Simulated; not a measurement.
```sh
dft run in.yaml --threads 2 --pin off --events-out ev --progress --plain --max-ram 4352MiB
```

```yaml
crystal:
  periodic: [false, false, false]
  atoms:
    - {symbol: B, position_ang: [-0.235277, -0.018494, -0.942202]}
    - {symbol: Si, position_ang: [-0.071325, 0.184848, 1.067757]}
    - {symbol: C, position_ang: [0.917717, -0.464900, -0.143141]}
    - {symbol: H, position_ang: [-0.768926, 0.092804, -1.989444]}
    - {symbol: H, position_ang: [-1.157397, 0.554625, -0.045084]}
    - {symbol: H, position_ang: [-0.543761, 0.601128, 2.399648]}
    - {symbol: H, position_ang: [1.858969, -0.950010, -0.347536]}
basis:
  gaussian: {orbitals: def2-TZVPP}
total_charge: 1
hamiltonian: {xc: {name: wB97M-V}}
```

What structure does this define?

It has 7 atoms: 1 carbon, 4 hydrogen, 1 boron and 1 silicon (CH₄BSi⁺). This geometry has Cs symmetry. All atoms lie on one plane.

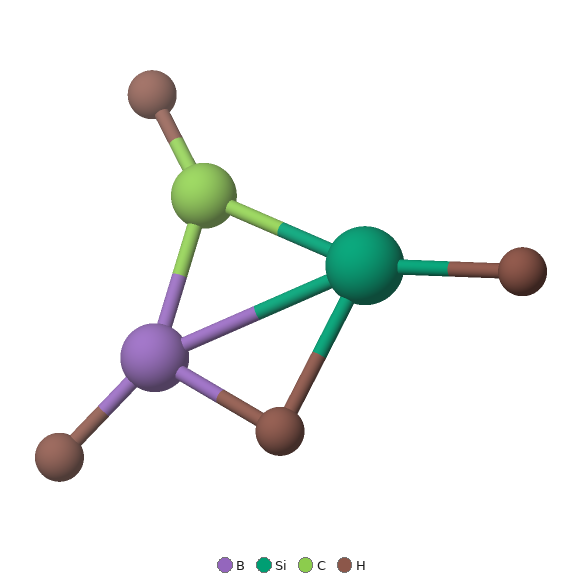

Time and hardware: the wB97M-V/def2-TZVPP run behind this (7 atoms in its input) took 4.7 s on 2 threads of Arm Neoverse V2. The host was shared with other jobs. The program was a development build.
